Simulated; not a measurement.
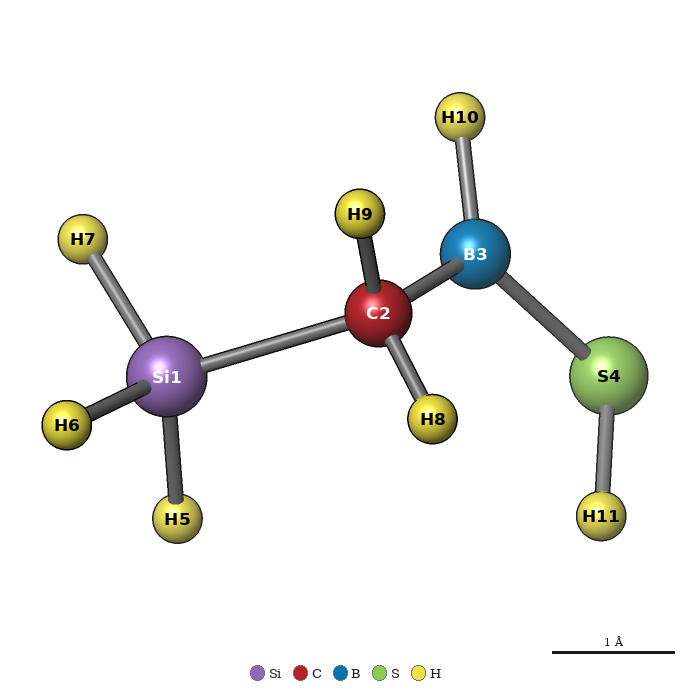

Orthographic view with a scale bar. The computed structure is the end point of a PBE-D4/def2-SVP optimisation. No frequency run is at hand to confirm it as a minimum.

Reconstruct the coordinates (Å) as seen: x to the right, y up, z towards the viewer, origin at the mean of the atomic positions.

```xyz
11
CH7BSSi
Si  -1.48  -0.28   0.18
C    0.26   0.24   0.74
B    1.07   0.73  -0.51
S    2.17  -0.27  -1.50
H   -1.39  -1.45  -0.76
H   -2.31  -0.68   1.37
H   -2.18   0.85  -0.53
H    0.71  -0.63   1.26
H    0.11   1.06   1.47
H    0.94   1.86  -0.95
H    2.10  -1.43  -0.77
```

The calculation behind this (11 atoms in its input) needed 28 s (wall time) on 2 threads of Arm Neoverse V1. The host was shared with other jobs. The program was a development build.
